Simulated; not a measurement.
**C3H8 (propane): B3LYP/6-31G(d) (spherical functions)**

What is the electronic atomisation energy of C3H8 (propane) at B3LYP/6-31G* (spherical functions)? 

Program for the calculation: unnamed code.

30 further runs of the same task are left out: 30 set aside as unsound or not needed.

### 1 The structure to begin with

C3H8: 11 atoms, total charge 0, spin state singlet. SMILES: `CCC`. The shape is that of a PBE0-D4/def2-TZVP optimisation.

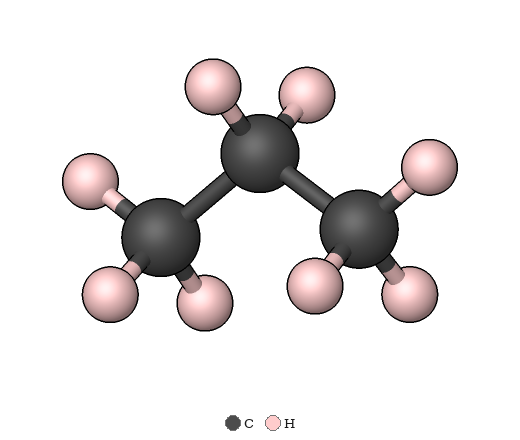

Viewed from a chosen angle; carbon dark grey, hydrogen pink.

### 2 The energy at B3LYP/6-31G(d) (spherical functions)

in.yaml

```yaml
crystal:
  periodic: [false, false, false]
  atoms:
    - {symbol: C, position_ang: [-0.832500, 0.724300, -0.658500]}
    - {symbol: C, position_ang: [-0.124000, 0.185100, 0.572600]}
    - {symbol: C, position_ang: [0.924300, -0.861400, 0.234500]}
    - {symbol: H, position_ang: [-1.340400, -0.077400, -1.202300]}
    - {symbol: H, position_ang: [-0.122300, 1.189000, -1.348600]}
    - {symbol: H, position_ang: [-1.581700, 1.475200, -0.396800]}
    - {symbol: H, position_ang: [0.347000, 1.012100, 1.114700]}
    - {symbol: H, position_ang: [-0.861000, -0.244700, 1.259400]}
    - {symbol: H, position_ang: [1.423000, -1.237800, 1.130800]}
    - {symbol: H, position_ang: [1.692700, -0.448800, -0.425700]}
    - {symbol: H, position_ang: [0.475000, -1.715700, -0.280200]}
basis:
  gaussian: {orbitals: 6-31G_st_-spherical.json}
hamiltonian: {xc: {name: B3LYP}}
accuracy: high
output: {orbitals: {seedname: orbitals}}
```

The basis set 6-31G* is read from a file made from the Basis Set Exchange's data (not shown).

Started as:

```bash
$ dft run in.yaml --threads 1 --pin off --max-ram 3480MiB --events-out events.jsonl --progress --plain --runs-dir runs
```

Output:

```text
Warning: RAYON_NUM_THREADS=1 ignored (pool sized by the plan → 1); use --threads N
Functional definition: B3LYP
  name "B3LYP"
  parameter a0 = 0.2
  parameter ax = 0.72
  parameter ac = 0.81
  exchange = (1 - a0 - ax)*slater_x + ax*b88_x + a0*exact_x
  correlation = (1 - ac)*vwn_rpa_c + ac*lyp_c
1507 factors; integrals over basis functions are off by at most 2.6e-9 eV
mean field evaluation 1: about -3235.3951 eV, gradient 5.1e1 eV
mean field evaluation 2: about -3232.7322 eV, gradient 6.0e1 eV
mean field evaluation 4: about -3242.0203 eV, gradient 1.2e0 eV
mean field evaluation 8: about -3242.0162 eV, gradient 6.1e-3 eV
mean field evaluation 16: about -3242.0162 eV, gradient 1.2e-8 eV
mean field -3242.01615410 eV, -119.1418961458 hartree, gradient 1.2e-8 eV, S^2 0.000000; 0 other end points of the search recorded, 0 dependent functions left out
reference -3242.01618694 eV, -119.1418973526 hartree; 13, 13 occupied and 45, 45 virtual orbitals, 1507 factors
Total energy: -3242.01618694 eV, -119.1418973526 hartree
```

Wall time 4.2 s (1 thread of Intel Xeon Platinum 8259CL at 2.50GHz (Skylake/Cascade Lake), shared host); peak memory 0.18 GiB.

### 3 The C atom

run.yaml

```yaml
crystal:
  periodic: [false, false, false]
  atoms:
    - {symbol: C, position_ang: [0.000000, 0.000000, 0.000000]}
basis:
  gaussian:
    orbitals: 6-31G_st_-spherical.json
magnetization:
  spin_polarized: true
  initial_magnetization: 2
hamiltonian:
  xc: {name: B3LYP}
accuracy: high
```

The basis set 6-31G* is read from a file made from the Basis Set Exchange's data (not shown).

Run the same way, it converges to -37.84469 Eh (log not shown).

### 4 The H atom

run.yaml

```yaml
crystal:
  periodic: [false, false, false]
  atoms:
    - {symbol: H, position_ang: [0.000000, 0.000000, 0.000000]}
basis:
  gaussian:
    orbitals: "6-31G*"
magnetization:
  spin_polarized: true
  initial_magnetization: 1
hamiltonian:
  xc: {name: B3LYP}
accuracy: high
```

Run the same way, it converges to -0.50027 Eh (log not shown).

### 5 Results

Level: B3LYP/6-31G* (spherical functions).

| quantity | value |
| --- | --- |
| molecule: total energy | -119.14190 Eh |
| molecule: HOMO energy | -8.81 eV |
| molecule: LUMO energy | 2.63 eV |
| molecule: HOMO–LUMO gap | 11.44 eV |
| C atom: total energy | -37.84469 Eh |
| C atom: ⟨S²⟩ | 2.002 |
| H atom: total energy | -0.50027 Eh |
| H atom: ⟨S²⟩ | 0.750 |
| electronic atomisation energy | 43.691 eV |

In words: Taking the molecule apart into free atoms costs 43.69 eV (1008 kcal/mol), before zero-point energy and without spin-orbit coupling.
